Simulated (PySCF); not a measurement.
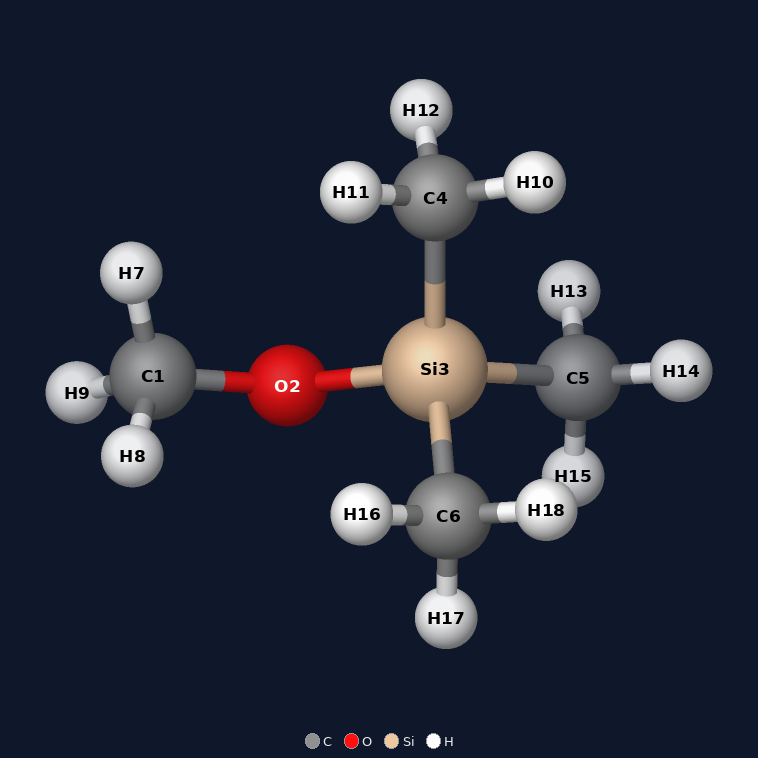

Computed geometry: PBE0-D3(BJ)/def2-SVP optimisation. No frequency run is at hand to confirm it as a minimum. Properties computed with B3LYP/pcJ-1 indirect spin-spin coupling, non-relativistic, gas phase (PySCF 2.14.0). Isotopes: 13C, 1H, 17O, 29Si.

Give the spin–spin coupling constants of these pairs, with the number of bonds between them: Si3/C5, Si3/C6, C1/Si3, Si3/H15, Si3/H18, Si3/H13, Si3/H17, Si3/H10, Si3/H16, Si3/H8, Si3/H9, Si3/H7.

| pair | bonds apart | J (Hz) |
| --- | --- | --- |
| Si3, C5 | 1 | −65.3 |
| Si3, C6 | 1 | −55.3 |
| C1, Si3 | 2 | 2.1 |
| Si3, H15 | 2 | 8.3 |
| Si3, H18 | 2 | 1.7 |
| Si3, H13 | 2 | 8.1 |
| Si3, H17 | 2 | 7.2 |
| Si3, H10 | 2 | 2.0 |
| Si3, H16 | 2 | 6.7 |
| Si3, H8 | 3 | −1.3 |
| Si3, H9 | 3 | −13.4 |
| Si3, H7 | 3 | −1.2 |

Cost: the B3LYP/pcJ-1 indirect spin-spin coupling run behind this (18 atoms in its input) took 73 s of wall time on one thread of Arm Neoverse V1, with a peak memory of 1.2 GiB. The host was shared with other jobs, which can slow a run.
